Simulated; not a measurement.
# Surface bands of Pb(100), 13 layers

Wanted: the surface levels of Pb(100), 13 layers, and its levels against the vacuum.

Method: plane-wave DFT, PBE, built-in PAW, in the first sound run; inputs show where later runs differ.

### Step 1. The starting structure

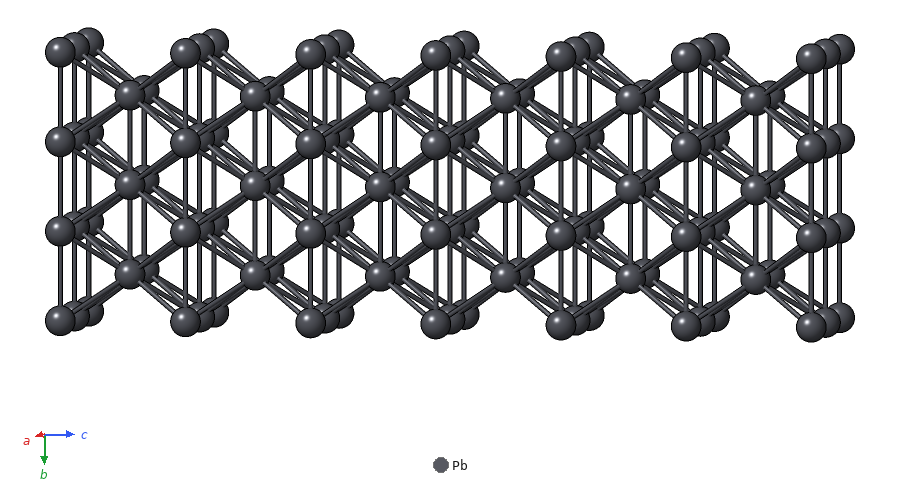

The cell as given, from the side, with the c axis across the page (lead dark grey). 2×3×1 cells are drawn. Some periodic images of atoms are drawn too.

The cell holds 13 atoms: 13 Pb. Its edges and angles: a = 3.500 Å, b = 3.500 Å, c = 47.700 Å, α = 90.0°, β = 90.0°, γ = 90.0°. Vacuum lies along c.

Coordinates:

```cif
data_structure
_symmetry_space_group_name_H-M 'P 1'
_symmetry_Int_Tables_number 1
_cell_length_a 3.5002
_cell_length_b 3.5002
_cell_length_c 47.7000
_cell_angle_alpha 90.000
_cell_angle_beta 90.000
_cell_angle_gamma 90.000
_cell_volume 584.38
loop_
_atom_site_label
_atom_site_type_symbol
_atom_site_fract_x
_atom_site_fract_y
_atom_site_fract_z
_atom_site_occupancy
Pb1 Pb 0.00000 0.00000 0.18868 1
Pb2 Pb 0.50000 0.50000 0.24057 1
Pb3 Pb 0.00000 0.00000 0.29245 1
Pb4 Pb 0.50000 0.50000 0.34434 1
Pb5 Pb 0.00000 0.00000 0.39623 1
Pb6 Pb 0.50000 0.50000 0.44811 1
Pb7 Pb 0.00000 0.00000 0.50000 1
Pb8 Pb 0.50000 0.50000 0.55189 1
Pb9 Pb 0.00000 0.00000 0.60377 1
Pb10 Pb 0.50000 0.50000 0.65566 1
Pb11 Pb 0.00000 0.00000 0.70755 1
Pb12 Pb 0.50000 0.50000 0.75943 1
Pb13 Pb 0.00000 0.00000 0.81132 1
```

### Step 2. Relaxation

The structure is relaxed first, because levels and dipoles at a surface follow the positions of the outer atoms.

The input, input.yaml:

```yaml
crystal:
  lattice:
    - [3.5001785669, 0.0, 0.0]
    - [0.0, 3.5001785669, 0.0]
    - [0.0, 0.0, 47.7]
  atoms:
    - { symbol: Pb, position: [0.0, 0.0, 0.1886792453] }
    - { symbol: Pb, position: [0.5, 0.5, 0.2405660377] }
    - { symbol: Pb, position: [0.0, 0.0, 0.2924528302] }
    - { symbol: Pb, position: [0.5, 0.5, 0.3443396226] }
    - { symbol: Pb, position: [0.0, 0.0, 0.3962264151] }
    - { symbol: Pb, position: [0.5, 0.5, 0.4481132075] }
    - { symbol: Pb, position: [0.0, 0.0, 0.5] }
    - { symbol: Pb, position: [0.5, 0.5, 0.5518867925] }
    - { symbol: Pb, position: [0.0, 0.0, 0.6037735849] }
    - { symbol: Pb, position: [0.5, 0.5, 0.6556603774] }
    - { symbol: Pb, position: [0.0, 0.0, 0.7075471698] }
    - { symbol: Pb, position: [0.5, 0.5, 0.7594339623] }
    - { symbol: Pb, position: [0.0, 0.0, 0.8113207547] }
kpoints:
  mp_grid: { grid: [12, 12, 1] }
hamiltonian:
  xc: pbe
scf:
  occupations: { method: fermi_dirac, width: 0.1 }
  convergence: { dr2_threshold: 1.0e-08 }
efield:
  axis: 3
  dipole_correction: true
  ramp_position: 0.97
  ramp_width: 0.06
relax:
  f_tol: 0.01
  max_steps: 60
  constraints: [{ sites: [3, 4, 5, 6, 7, 8, 9] }]
output:
  write_potential: true
  write_density: true
  volumetric_format: npy
```

Started as:

```bash
$ dft run input.yaml --threads 4 --pin off --max-ram 12288MiB --backend cpu --events-out ev --progress --plain --runs-dir out
```

Numbers of over 12 decimals in the logs are rounded to 6 here.

What it wrote:

```text
Engine: dft, aarch64-unknown-linux-gnu
Pseudopotentials: kind: paw
Pseudopotential: Pb, paw, valence charge 14, recommended cutoff 420 eV (normal), Pb.paw
Functional definition: PBE
  parameter kappa = 0.804
  parameter beta = 0.066725
  exchange = pbe_x(kappa = kappa, mu = beta*pi^2/3)
  correlation = pbe_c(beta = beta)
Crystal: 13 atoms, lattice volume = 584.385 Å³
Basis set: ecut = 420 eV, 11395 PW (Γ), exchange–correlation on 48×48×640 points (8 copies of the dense FFT grid, shifted against one another)
Bands: 110, of which v1, the nominal top of the filled ones, is band 91 counted from 1 (90 counted from 0)
Symmetry: 8 space group operations
k-points: 28 of 144
Non-local potential: Pb, projectors of the file, l = 0: 2, l = 1: 2, l = 2: 2, l = 3: 2
PAW form: soft (Blöchl's): semilocal exchange-correlation on the pseudo side does not see the compensation charge
PAW one-centre angular grid: Pb, 590 points (default); XC on 64 Gauss nodes
Initial density: superposition of atomic densities (neutral atoms: chi_scale 0, normalization atom), corrected by the library's trained network
Initial wavefunctions: pseudopotential atomic-orbital guess
Functional: x = pbe(κ = 0.804, μ = 0.219515), c = pbe(β = 0.066725)
SCF iter   1: F=—  HF=-154782.849274 eV  |F-HF|=—  |Δ(HF+E_count)|=         —  Δρ=1.01e-3  dr2=5.99e-1  ethr=1.77e-3  p=0.000 e·Å  D=7.47e-14 V/Å  ΔV_dip=-0.00 eV  dr2_dipole=2.49e-7  V_vac-E_F(+/−)=3.67/3.67 eV  ⟨swp⟩=7.1  Hψ=12322  notcnv=0  defer=8
efield: sawtooth ramp at fractional position 0.9700 (set: `efield.ramp_position`, or a place that a band, a saddle search or an elastic batch's reference lends), width 0.0600; the density the first Hamiltonian is built on has a dipole p = 0.000 e·Å; the dipole correction subtracts the counter field D = 7.47e-14 V/Å, which shifts the + side's vacuum level by -0.00 eV against the − side's; the planar-averaged density in the ramp window peaks in size at 1.2e-5 e/Å³
preconditioner: auto → LDOS  [metal: Δε(μ)=0.022 eV  Ē_g=16.009 eV  σ=0.100 eV  W_gap=0.06  n_scr=118 (ndim 8)  ℏωp=20.7 eV  f_vac=0.304  D(μ)=7.90/eV (n_scr^D=22)  β→1.0]
SCF iter   2: F=—  HF=-154782.845244 eV  |F-HF|=—  |Δ(HF+E_count)|=   4.03e-3  Δρ=3.59e-4  dr2=4.47e-3  ethr=3.29e-4  p=0.000 e·Å  D=1.24e-6 V/Å  ΔV_dip=-0.00 eV  dr2_dipole=2.71e-7  V_vac-E_F(+/−)=3.71/3.71 eV  ⟨swp⟩=1.7  Hψ=3639  notcnv=0  defer=44
SCF iter   3: F=—  HF=-154782.844630 eV  |F-HF|=—  |Δ(HF+E_count)|=   6.14e-4  Δρ=3.20e-4  dr2=1.09e-3  ethr=2.46e-6  p=0.000 e·Å  D=1.25e-6 V/Å  ΔV_dip=-0.00 eV  dr2_dipole=9.47e-12  V_vac-E_F(+/−)=3.72/3.72 eV  ⟨swp⟩=2.0  Hψ=5644  notcnv=0  defer=44
SCF iter   4: F=—  HF=-154782.844384 eV  |F-HF|=—  |Δ(HF+E_count)|=   2.46e-4  Δρ=3.93e-5  dr2=1.49e-5  ethr=6.01e-7  p=0.000 e·Å  D=3.98e-7 V/Å  ΔV_dip=-0.00 eV  dr2_dipole=6.04e-10  V_vac-E_F(+/−)=3.72/3.72 eV  ⟨swp⟩=2.0  Hψ=5558  notcnv=0  defer=44
SCF iter   5: F=—  HF=-154782.844450 eV  |F-HF|=—  |Δ(HF+E_count)|=   6.64e-5  Δρ=1.18e-5  dr2=1.51e-6  ethr=8.21e-9  p=-0.000 e·Å  D=-5.03e-8 V/Å  ΔV_dip=0.00 eV  dr2_dipole=2.64e-11  V_vac-E_F(+/−)=3.72/3.72 eV  ⟨swp⟩=2.0  Hψ=5648  notcnv=0  defer=44
SCF iter   6: F=—  HF=-154782.844450 eV  |F-HF|=—  |Δ(HF+E_count)|=   7.73e-8  Δρ=3.30e-6  dr2=8.76e-8  ethr=8.29e-10  p=-0.000 e·Å  D=-6.66e-8 V/Å  ΔV_dip=0.00 eV  dr2_dipole=9.33e-12  V_vac-E_F(+/−)=3.73/3.73 eV  ⟨swp⟩=2.0  Hψ=5561  notcnv=0  defer=44
SCF iter   7: F=—  HF=-154782.844450 eV  |F-HF|=—  |Δ(HF+E_count)|=   2.73e-8  Δρ=8.55e-7  dr2=1.17e-8  ethr=5.49e-12  p=-0.000 e·Å  D=-2.35e-8 V/Å  ΔV_dip=0.00 eV  dr2_dipole=1.18e-13  V_vac-E_F(+/−)=3.73/3.73 eV  ⟨swp⟩=10.0  Hψ=22885  notcnv=0
SCF iter   8: F=-154782.844450 eV  HF=-154782.844450 eV  |F-HF|=8.73e-11  |Δ(HF+E_count)|=   3.43e-9  Δρ=2.47e-7  dr2=7.79e-10  ethr=5.49e-12  p=-0.000 e·Å  D=-6.51e-9 V/Å  ΔV_dip=0.00 eV  dr2_dipole=1.65e-14  V_vac-E_F(+/−)=3.73/3.73 eV  ⟨swp⟩=8.2  Hψ=19188  notcnv=0
SCF 1 converged in 8 iterations: F = -154782.844450 eV  dr2 = 7.79e-10
  greatest PAW one-centre occupation: 0.978 electrons in one spin orbital (limit 2), on the Pb atom at site 0 (counted from 0), in its partial waves of l = 2
relax step   1: F+E_penalty+E_count = -154782.84445048 eV  Δ(F+E_penalty+E_count) = +0.000e0 eV  max|allowed force component| = 3.548e-1 eV/Å  Δτ_max = 0.0000 Å  (8 SCF iters, accepted)
Initial density: handed on by an earlier stage of this run
Initial wavefunctions: those handed on with the density
iter 1 solved again at ethr=6.70e-5 eV; its pass at ethr=3.10e-3 eV (dr2=1.22e-1 eV) is discarded
SCF iter   1: F=—  HF=-154782.917644 eV  |F-HF|=—  |Δ(HF+E_count)|=         —  Δρ=1.60e-3  dr2=1.25e-1  ethr=6.70e-5  p=-0.000 e·Å  D=-6.51e-9 V/Å  ΔV_dip=0.00 eV  dr2_dipole=2.25e-12  V_vac-E_F(+/−)=3.72/3.72 eV  ⟨swp⟩=1.1  Hψ=11838  notcnv=0  defer=21
efield: sawtooth ramp at fractional position 0.9700 (set: `efield.ramp_position`, or a place that a band, a saddle search or an elastic batch's reference lends), width 0.0600; the density the first Hamiltonian is built on has a dipole p = -0.000 e·Å; the dipole correction subtracts the counter field D = -6.51e-9 V/Å, which shifts the + side's vacuum level by +0.00 eV against the − side's; the planar-averaged density in the ramp window peaks in size at 9.4e-7 e/Å³
preconditioner: auto → LDOS  [metal: Δε(μ)=0.005 eV  Ē_g=15.981 eV  σ=0.100 eV  W_gap=0.01  n_scr=118 (ndim 8)  ℏωp=20.7 eV  f_vac=0.298  D(μ)=8.02/eV (n_scr^D=22)  β→1.0]
SCF iter   2: F=—  HF=-154782.912939 eV  |F-HF|=—  |Δ(HF+E_count)|=   4.71e-3  Δρ=5.74e-4  dr2=1.55e-2  ethr=6.70e-5  p=-0.000 e·Å  D=-2.75e-7 V/Å  ΔV_dip=0.00 eV  dr2_dipole=3.17e-12  V_vac-E_F(+/−)=3.77/3.77 eV  ⟨swp⟩=1.3  Hψ=2996  notcnv=0  defer=21
SCF iter   3: F=—  HF=-154782.913011 eV  |F-HF|=—  |Δ(HF+E_count)|=   7.24e-5  Δρ=5.16e-4  dr2=2.97e-3  ethr=8.50e-6  p=-0.000 e·Å  D=-8.16e-9 V/Å  ΔV_dip=0.00 eV  dr2_dipole=1.81e-11  V_vac-E_F(+/−)=3.75/3.75 eV  ⟨swp⟩=2.2  Hψ=5435  notcnv=0  defer=21
SCF iter   4: F=—  HF=-154782.912300 eV  |F-HF|=—  |Δ(HF+E_count)|=   7.11e-4  Δρ=3.80e-5  dr2=1.05e-5  ethr=1.63e-6  p=-0.000 e·Å  D=-4.07e-8 V/Å  ΔV_dip=0.00 eV  dr2_dipole=2.11e-12  V_vac-E_F(+/−)=3.76/3.76 eV  ⟨swp⟩=2.1  Hψ=5385  notcnv=0  defer=21
SCF iter   5: F=—  HF=-154782.912360 eV  |F-HF|=—  |Δ(HF+E_count)|=   5.99e-5  Δρ=1.60e-5  dr2=1.74e-6  ethr=5.75e-9  p=-0.000 e·Å  D=-2.26e-8 V/Å  ΔV_dip=0.00 eV  dr2_dipole=5.40e-12  V_vac-E_F(+/−)=3.75/3.75 eV  ⟨swp⟩=2.9  Hψ=5993  notcnv=0  defer=25
[...]
SCF iter   7: F=—  HF=-154782.921815 eV  |F-HF|=—  |Δ(HF+E_count)|=   5.67e-8  Δρ=1.07e-6  dr2=1.91e-8  ethr=1.29e-10  p=-0.000 e·Å  D=-5.89e-9 V/Å  ΔV_dip=0.00 eV  dr2_dipole=1.70e-14  V_vac-E_F(+/−)=3.76/3.76 eV  ⟨swp⟩=2.0  Hψ=3486  notcnv=0  defer=44
SCF iter   8: F=-154782.921815 eV  HF=-154782.921815 eV  |F-HF|=6.98e-10  |Δ(HF+E_count)|=   2.62e-9  Δρ=3.40e-7  dr2=1.53e-9  ethr=5.49e-12  p=0.000 e·Å  D=4.93e-9 V/Å  ΔV_dip=-0.00 eV  dr2_dipole=6.13e-14  V_vac-E_F(+/−)=3.76/3.76 eV  ⟨swp⟩=9.0  Hψ=19851  notcnv=0
SCF 3 converged in 8 iterations: F = -154782.921815 eV  dr2 = 1.53e-9
  greatest PAW one-centre occupation: 0.978 electrons in one spin orbital (limit 2), on the Pb atom at site 2 (counted from 0), in its partial waves of l = 2
relax step   3: F+E_penalty+E_count = -154782.92181464 eV  Δ(F+E_penalty+E_count) = -9.454e-3 eV  max|allowed force component| = 1.220e-2 eV/Å  Δτ_max = 0.1011 Å  (8 SCF iters, accepted)
SCF iter   1: F=—  HF=-154782.922108 eV  |F-HF|=—  |Δ(HF+E_count)|=         —  Δρ=2.04e-4  dr2=9.94e-4  ethr=5.39e-6  p=0.000 e·Å  D=4.93e-9 V/Å  ΔV_dip=-0.00 eV  dr2_dipole=6.00e-13  V_vac-E_F(+/−)=3.76/3.76 eV  ⟨swp⟩=4.1  Hψ=7198  notcnv=0  defer=91
efield: sawtooth ramp at fractional position 0.9700 (set: `efield.ramp_position`, or a place that a band, a saddle search or an elastic batch's reference lends), width 0.0600; the density the first Hamiltonian is built on has a dipole p = 0.000 e·Å; the dipole correction subtracts the counter field D = 4.93e-9 V/Å, which shifts the + side's vacuum level by -0.00 eV against the − side's; the planar-averaged density in the ramp window peaks in size at 1.4e-6 e/Å³
preconditioner: auto → LDOS  [metal: Δε(μ)=0.017 eV  Ē_g=15.971 eV  σ=0.100 eV  W_gap=0.04  n_scr=118 (ndim 8)  ℏωp=20.7 eV  f_vac=0.294  D(μ)=8.04/eV (n_scr^D=22)  β→1.0]
SCF iter   2: F=—  HF=-154782.922062 eV  |F-HF|=—  |Δ(HF+E_count)|=   4.56e-5  Δρ=6.61e-5  dr2=3.36e-4  ethr=5.46e-7  p=-0.000 e·Å  D=-1.07e-8 V/Å  ΔV_dip=0.00 eV  dr2_dipole=9.31e-12  V_vac-E_F(+/−)=3.76/3.76 eV  ⟨swp⟩=1.2  Hψ=3561  notcnv=0  defer=91
SCF iter   3: F=—  HF=-154782.922057 eV  |F-HF|=—  |Δ(HF+E_count)|=   5.23e-6  Δρ=4.34e-5  dr2=1.64e-5  ethr=1.84e-7  p=-0.000 e·Å  D=-9.10e-9 V/Å  ΔV_dip=0.00 eV  dr2_dipole=6.74e-13  V_vac-E_F(+/−)=3.76/3.76 eV  ⟨swp⟩=2.0  Hψ=4204  notcnv=0  defer=91
SCF iter   4: F=—  HF=-154782.921986 eV  |F-HF|=—  |Δ(HF+E_count)|=   7.10e-5  Δρ=7.22e-6  dr2=1.21e-6  ethr=8.99e-9  p=-0.000 e·Å  D=-9.50e-9 V/Å  ΔV_dip=0.00 eV  dr2_dipole=6.71e-12  V_vac-E_F(+/−)=3.76/3.76 eV  ⟨swp⟩=2.1  Hψ=5475  notcnv=0  defer=91
SCF iter   5: F=—  HF=-154782.922126 eV  |F-HF|=—  |Δ(HF+E_count)|=   1.40e-4  Δρ=3.01e-6  dr2=2.19e-7  ethr=6.65e-10  p=-0.000 e·Å  D=-3.77e-9 V/Å  ΔV_dip=0.00 eV  dr2_dipole=1.98e-13  V_vac-E_F(+/−)=3.76/3.76 eV  ⟨swp⟩=2.0  Hψ=4904  notcnv=0  defer=91
SCF iter   6: F=—  HF=-154782.922126 eV  |F-HF|=—  |Δ(HF+E_count)|=   1.34e-9  Δρ=7.16e-7  dr2=1.09e-8  ethr=1.21e-10  p=-0.000 e·Å  D=-5.75e-9 V/Å  ΔV_dip=0.00 eV  dr2_dipole=4.06e-14  V_vac-E_F(+/−)=3.76/3.76 eV  ⟨swp⟩=1.4  Hψ=3014  notcnv=0  defer=91
SCF iter   7: F=-154782.922126 eV  HF=-154782.922126 eV  |F-HF|=3.20e-10  |Δ(HF+E_count)|=   2.71e-9  Δρ=2.86e-7  dr2=7.60e-10  ethr=5.49e-12  p=-0.000 e·Å  D=-3.30e-9 V/Å  ΔV_dip=0.00 eV  dr2_dipole=2.68e-14  V_vac-E_F(+/−)=3.76/3.76 eV  ⟨swp⟩=9.0  Hψ=19623  notcnv=0
SCF 4 converged in 7 iterations: F = -154782.922126 eV  dr2 = 7.60e-10
relax step   4: F+E_penalty+E_count = -154782.92212586 eV  Δ(F+E_penalty+E_count) = -3.112e-4 eV  max|allowed force component| = 2.367e-3 eV/Å  Δτ_max = 0.0213 Å  (7 SCF iters, accepted)
NSCF: frozen V_eff on 28 k-points
the band table was solved once a step of the walk had ended and its energy, with any forces and stress, was formed, with the checks that follow a solve (13564 applications of the Hamiltonian). They found nothing against the state; the energy, forces and stress were not computed again (output.eigenvalues in the input reference)
WARN: The output density's exchange-correlation potential varies sharply where the density is thin. Do not read a vacuum level from v_tot or v_xc, or from such a field of the output density. On a cell that repeats whose density bears no net charge and no dipole along the vacuum's axis use v_es (v_loc + v_h of the components); under efield.dipole_correction with no amplitude use v_es + v_field, which holds any externa [...]
SCF converged after 7 iterations
Free energy (F): -154782.922126 eV
Harris-Foulkes:  -154782.922126 eV  (|F-HF|=3.20e-10)
Internal energy: -154782.668411 eV  (E = F + TS)
E sigma→0 (E₀):  -154782.795269 eV
Entropy (-TS):   -0.253714 eV (-19.516 meV/atom)
Fermi energy:    6.206905 eV
Dipole field:    D = 0.000000 V/Å  (p = 0.000000 e·Å, saw-weighted, corrected)
Work function:   Φ+ = 3.7603 eV   Φ− = 3.7603 eV
Levels:          The Fermi level and band energies are counted from a zero that moves with the ramp; work functions are not
--- Per-component energies (eV) ---
  E_band       = -1345.967569
  E_kinetic    = 3752.930442
  E_local      = -208029.744294  (includes V_loc(G=0)·N_el)
  E_nonlocal   = 4543.873592
  E_hartree    = 102228.663143
  E_xc         = -2868.543623
  E_vxc        = -1720.161432  (∫ρ·V_xc dr)
  E_paw        = -135271.389667  (= ΣΔE_a)
  E_vpaw       = -4350.197865  (= ΣTr[D̂ρ^β])
  E_aug_tail   = 0.000642  (compensation charges beyond the density's cutoff)
  E_efield     = 0.000000  (sawtooth field / dipole correction)
  E_vefield    = -0.000000  (∫n·V_field dr)
  E_ewald      = 80861.541354
  E_smearing   = -0.253714  (= −TS)
  E_closure    = 0.000000  (closes the sum)
  Σ components = -154782.922126   (vs F -154782.922126, Δ=0.00e0)
--- Forces (eV/Å), atoms counted from 1 ---
  atom   1  Pb     0.00000000     0.00000000     0.00108042
  atom   2  Pb    -0.00000000     0.00000000    -0.00236643
  atom   3  Pb     0.00000000     0.00000000     0.00089395
  atom   4  Pb     0.00000000     0.00000000    -0.20118498
  atom   5  Pb     0.00000000     0.00000000     0.00076479
  atom   6  Pb    -0.00000000     0.00000000    -0.01145848
  atom   7  Pb     0.00000000     0.00000000     0.00000004
  atom   8  Pb    -0.00000000     0.00000000     0.01145844
  atom   9  Pb    -0.00000000     0.00000000    -0.00076476
  atom  10  Pb     0.00000000     0.00000000     0.20118502
  atom  11  Pb     0.00000000     0.00000000    -0.00089397
  atom  12  Pb     0.00000000     0.00000000     0.00236655
  atom  13  Pb    -0.00000000     0.00000000    -0.00108061
  max |Σ_I F_I| component: 1.84e-8 eV/Å
--- Band table (eV; the first three rows and the last of 28) ---
  k-point 0: bands = [... 87 lower, 8.5396, 8.5396, 8.5572, 8.7804, 8.7804, 8.9690, 8.9690, 9.2627, ... 15 higher]
  k-point 1: bands = [... 87 lower, 7.9016, 8.1490, 8.2908, 8.4171, 8.6421, 8.7543, 8.7551, 8.8804, ... 15 higher]
  k-point 2: bands = [... 87 lower, 6.5717, 7.0689, 7.1893, 7.7045, 7.8927, 8.4582, 8.6080, 8.7277, ... 15 higher]
  k-point 27: bands = [... 87 lower, 3.9320, 4.3748, 4.3748, 4.8826, 4.8826, 5.4472, 5.4472, 6.0657, ... 15 higher]
--- Relaxed structure (4 steps of the walk, 4 accepted, 0 SCFs on fresh bases) ---
  F+E_penalty+E_count = -154782.92212586 eV   max|allowed force component| = 2.367e-3 eV/Å
  atoms:
    - { symbol: Pb, position: [0, 0.0, 0.183310] }
    - { symbol: Pb, position: [0.5, 0.5, 0.233962] }
    - { symbol: Pb, position: [0, 0.0, 0.290381] }
    - { symbol: Pb, position: [0.5, 0.5, 0.3443396226] }
    - { symbol: Pb, position: [0.0, 0.0, 0.3962264151] }
    - { symbol: Pb, position: [0.5, 0.5, 0.4481132075] }
    - { symbol: Pb, position: [0.0, 0.0, 0.5] }
    - { symbol: Pb, position: [0.5, 0.5, 0.5518867925] }
    - { symbol: Pb, position: [0.0, 0.0, 0.6037735849] }
    - { symbol: Pb, position: [0.5, 0.5, 0.6556603774] }
    - { symbol: Pb, position: [0, 0.0, 0.709619] }
    - { symbol: Pb, position: [0.5, 0.5, 0.766038] }
    - { symbol: Pb, position: [0, 0.0, 0.816690] }
```

It took 3.1 min on 4 threads of Arm Neoverse V2, shared host; peak memory 2.2 GiB.

Relaxation path:

| step | energy less that of the first step (eV) | largest force component (eV/Å) |
| --- | --- | --- |
| 1 | 0.0000 | 0.3548 |
| 2 | -0.0679 | 0.0875 |
| 3 | -0.0774 | 0.0122 |
| 4 | -0.0777 | 0.0024 |

The run keeps the 8 symmetry operations that it works with, so distortions that break them were not tested.

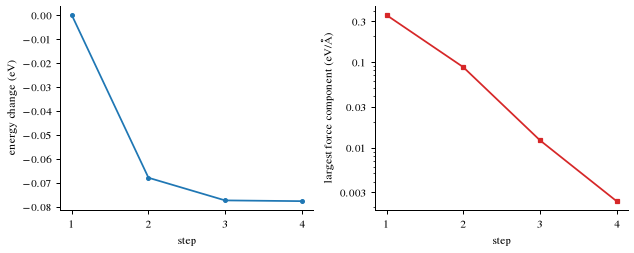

Energy and largest force along the relaxation.

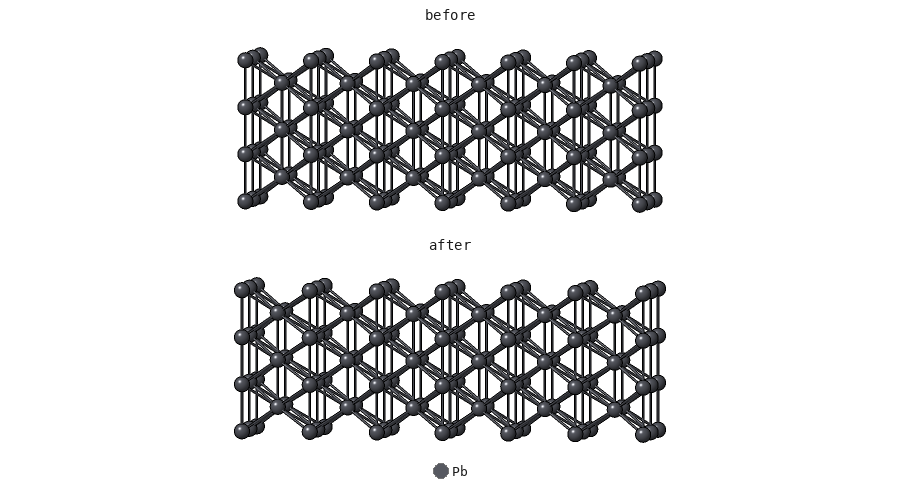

The structure before and after the relaxation, drawn at the same scale.

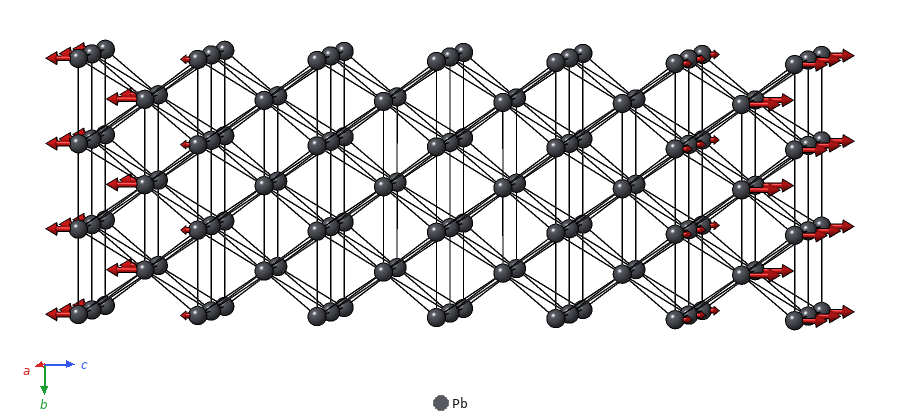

Displacements in the relaxation, exaggerated; the longest in the cell stands for 0.31 Å. 2×3×1 cells are drawn. Some periodic images of atoms are drawn too.

The atoms that moved most (Å):

| atom | dx | dy | dz | length |
| --- | --- | --- | --- | --- |
| Pb12 | 0.000 | 0.000 | 0.315 | 0.315 |
| Pb2 | 0.000 | 0.000 | -0.315 | 0.315 |
| Pb13 | 0.000 | 0.000 | 0.256 | 0.256 |
| Pb1 | 0.000 | 0.000 | -0.256 | 0.256 |
| Pb11 | 0.000 | 0.000 | 0.099 | 0.099 |
| Pb3 | 0.000 | 0.000 | -0.099 | 0.099 |

This step gave:

```yaml
energy_at_zero_smearing: -154782.7953 eV
work_function_upper_face: 3.760 eV
```

The relaxation took 4 steps and lowered the energy by 0.078 eV; the largest force on the free atoms ends at 0.0024 eV/Å.

The work function of the upper face is 3.76 eV.

(Part 1 of 3 ends here.)

[Logs are printed without paths, hosts, clocks, repeated set-up lines and the standing remarks that a program may print on its own settings, such as how far it seeks lower states.]

[Hosts, paths, dates, database ids (printed as entryN), source tags and the programs' standing remarks are cut or masked in the printed files.]

[Maps of the electrostatic potential energy from the program leave out the sawtooth potential of an applied field or a dipole correction, so their vacuum need not be flat; planar profiles and work functions include it.]
